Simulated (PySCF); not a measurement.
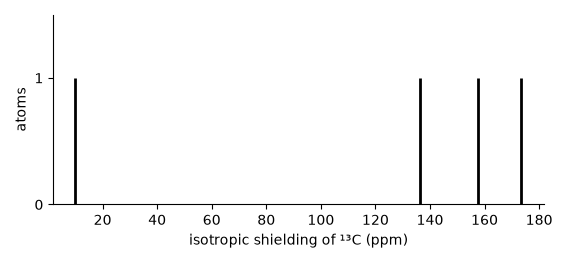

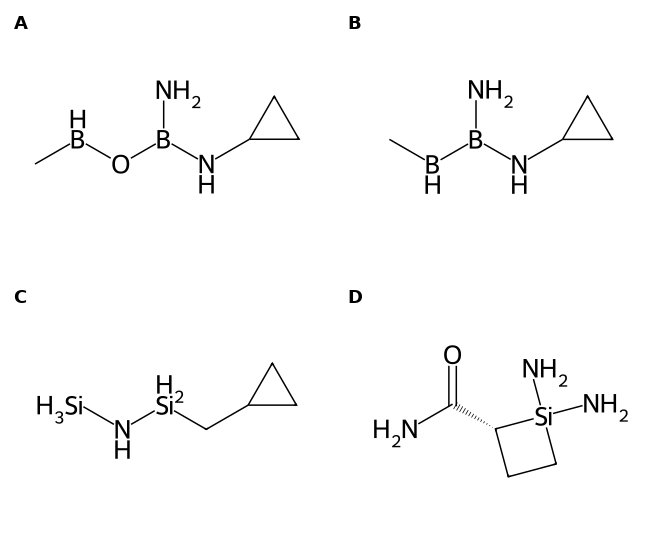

The sticks are computed shieldings of one of the molecules, for one fixed geometry (GFN2-xTB) with near-equal lines merged to their mean. Low shielding means a high chemical shift. Method: GIAO PBE0/pcSseg-1 NMR shielding, non-relativistic, gas phase (PySCF 2.14.0).

### Match the spectrum to a structure.

D, `NC(=O)[C@H]1CC[Si]1(N)N`. Its 4 C atoms give lines at 10.1, 136.4, 157.4, 173.4 ppm.

The geometry is semi-empirical. Around B, Si such bond lengths and angles can be off by a tenth of an ångström or more and by several degrees, and values that hang on the shape move with them.

Cost: 4 timed runs behind this (PBE0/pcSseg-1 NMR shielding; inputs of 20 to 21 atoms) needed 55 to 92 s of wall time each, on one thread of Arm Neoverse N1. The hosts were shared, so the times are rough.
